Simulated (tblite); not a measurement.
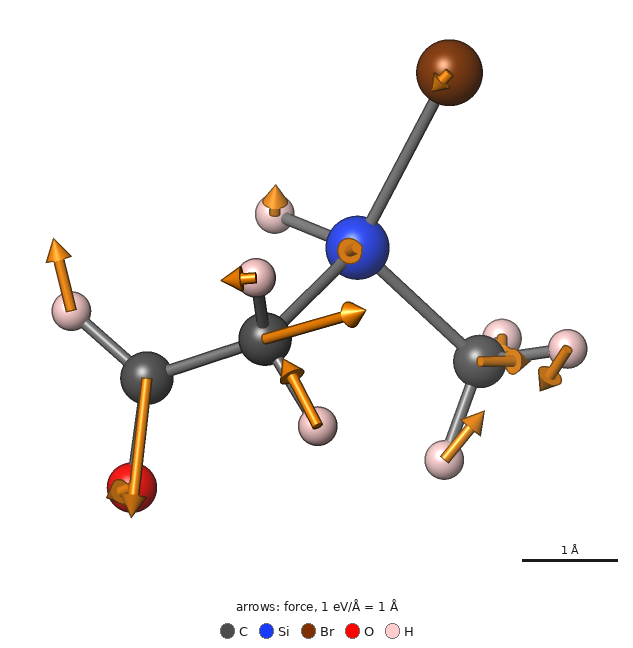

Starting geometry of C3H7BrOSi with the computed forces as orange arrows. The picture is a ball-and-stick view, seen at a tilt.

Computed with GFN2-xTB geometry optimisation, gas phase in tblite. 

Is this structure relaxed? If not, where do the atoms go?

It isn't relaxed: the largest force vector, on C atoms, is 1.51 eV/Å. The final displacements have little in common with the starting forces (cosine between the two patterns 0.15). After 108 geometry steps the energy has fallen by 6.91 kcal/mol. The largest move after the best rigid fit is that of an H atom, 0.70 Å. Largest moves by element: H 0.70 Å, O 0.62 Å, Br 0.41 Å, C 0.33 Å, Si 0.04 Å. Some distances before and after: C–H 1.121 → 1.091 Å, C–H 1.082 → 1.109 Å, C–C 1.452 → 1.477 Å, C–H 1.103 → 1.087 Å. Bond angles that change, for instance: C–C–H 121.8° → 114.0°, C–Si–H 107.4° → 115.2°, Br–Si–C 112.5° → 105.3°. Among other motions, groups turn about C–Si by about 40°, C–Si by about 20°. Cost: 1.1 s on 1 thread of Arm Neoverse N1 (shared host).
